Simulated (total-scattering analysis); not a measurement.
# S(Q) of liquid Cu₆₈Ni₃₂

Liquid Cu₆₈Ni₃₂ at 1910 K, in a periodic box of 1000 atoms; classical molecular dynamics, EAM Cu-Ni potential (Onat and Durukanoglu, J. Phys.: Condens. Matter 26, 035404 (2014)). The density is 7.54 g/cm³. All curves are averages over 8.0 ps. How it was made: 1000 atoms placed at random at 7.95 g/cm³, melted at 2330 K for 8 ps, cooled at 50 K/ps. Whether it lies above its melting point isn't tested.

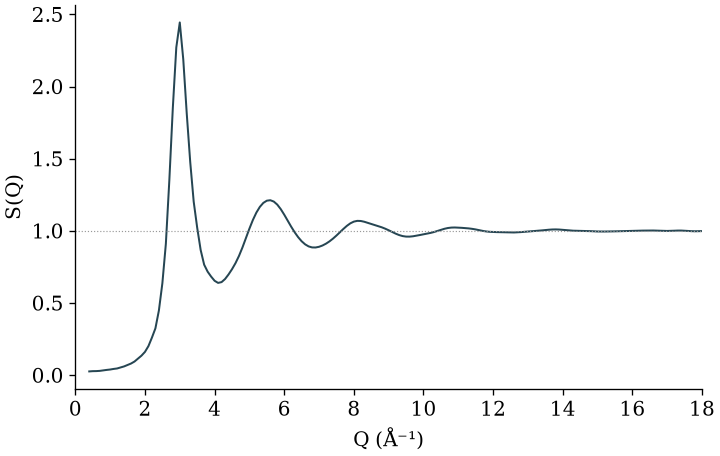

The highest peak, about 2.4, stands at 2.99 Å⁻¹. The neutron curve nearly falls on the X-ray one that is drawn, although some pairs have other weights for each. The nearest neighbours lie 2.47 Å apart, so the product of peak position and distance is 7.4. Close-packed liquid metals have 7.3 to 7.8. Another peak follows at 5.6 Å⁻¹.

Values given without a source come from calculations.

Measured cost: 78 s on 1 thread of Arm Neoverse V2, shared host (LAMMPS, dynamics of 44897 steps in all, Cu169Ni81, 1000 atoms).
